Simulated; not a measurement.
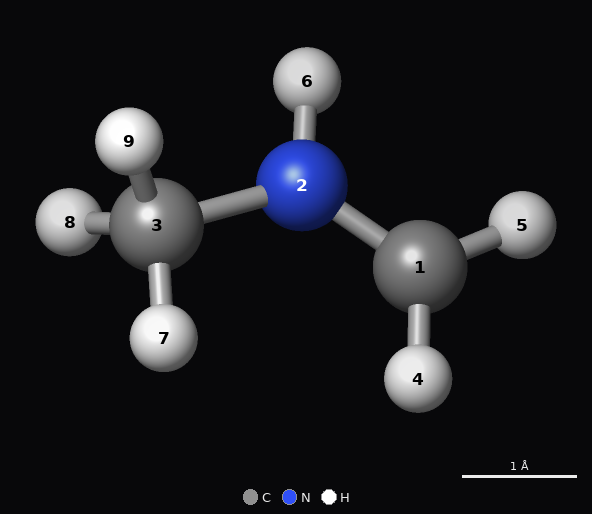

Atoms carry their numbers in the input. Charge +1, singlet. The computed structure is the end point of a PBE0-D4/def2-TZVP optimisation. No frequency run is at hand to confirm it as a minimum.

What are the angles N2–C1–H4, N2–C1–H5, C1–N2–C3, C1–N2–H6, C3–N2–H6, N2–C3–H7, N2–C3–H8?

```csv
angle,degrees
N2–C1–H4,119.7
N2–C1–H5,119.7
C1–N2–C3,126.3
C1–N2–H6,117.9
C3–N2–H6,115.8
N2–C3–H7,109.5
N2–C3–H8,108.6
```

Time and hardware: the PBE0-D4/def2-TZVP run behind this (9 atoms in its input) took 14 s of wall time on 2 threads of Arm Neoverse V1. The host was shared, so the time is rough. The program was a development build.
